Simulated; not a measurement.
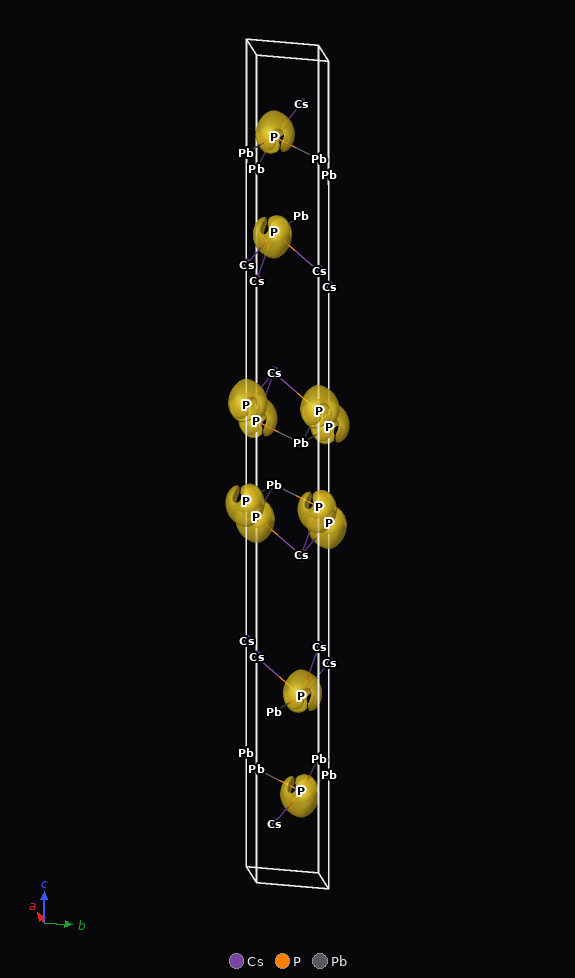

Figure. CsPPb. Isosurface of the ELF at 0.8 (yellow), seen at an oblique angle. Only the valence region is drawn (cores and ρ < 0.01 e/Å³ removed). Sticks mark near contacts.

Space group R-3m; a cell that goes back to a database of computed crystals (as listed there, or changed since), not necessarily the ambient phase; started from the YOF-166 prototype, which need not be the ambient phase.

These are results of an electronic-structure code, DFT, r2SCAN+rVV10, plane waves, PAW, not measurements.

```
Cs P Pb
1.0
     4.25700    0.00000    0.00000
    -2.12850    3.68667    0.00000
     0.00000    0.00000   46.11105
Cs P Pb
6 6 6
Direct
  0.66667 0.33333 0.06060
  0.33333 0.66667 0.39394
  0.00000 0.00000 0.72727
  0.00000 0.00000 0.27273
  0.66667 0.33333 0.60606
  0.33333 0.66667 0.93940
  0.33333 0.66667 0.22431
  0.00000 0.00000 0.55765
  0.66667 0.33333 0.89098
  0.33333 0.66667 0.10902
  0.00000 0.00000 0.44235
  0.66667 0.33333 0.77569
  0.00000 0.00000 0.13740
  0.66667 0.33333 0.47073
  0.33333 0.66667 0.80406
  0.66667 0.33333 0.19594
  0.33333 0.66667 0.52927
  0.00000 0.00000 0.86260
```

**What do the ELF domains correspond to?**

The ELF exceeds this value in six regions wrapped around P (the valence shell of each), counted in one cell of 18 atoms. Regions shared between cells count once.

Values along some short contacts:
P–Pb (2.78 Å): the ELF peaks at about 0.85 in the valence shell of P, 0.9 Å from its nucleus, and drops to about 0.30 between the two atoms. Cs–P (3.32 Å): the ELF peaks at about 0.85 in the valence shell of P, 0.9 Å from its nucleus, and drops to about 0.10 between the two atoms (no localised pair shows between them).

Timing: the r2SCAN+rVV10 relaxation behind this (6 atoms in its input) took 5.7 min of wall time on 2 threads of AMD EPYC 7R13 (Zen 3), with a peak memory of 1.5 GiB. Launch command: `dft run input.yaml --threads 2 --pin off --max-ram 20275MiB --backend cpu --events-out ev --progress --plain --runs-dir out`. The host was shared, and the program was a development build.
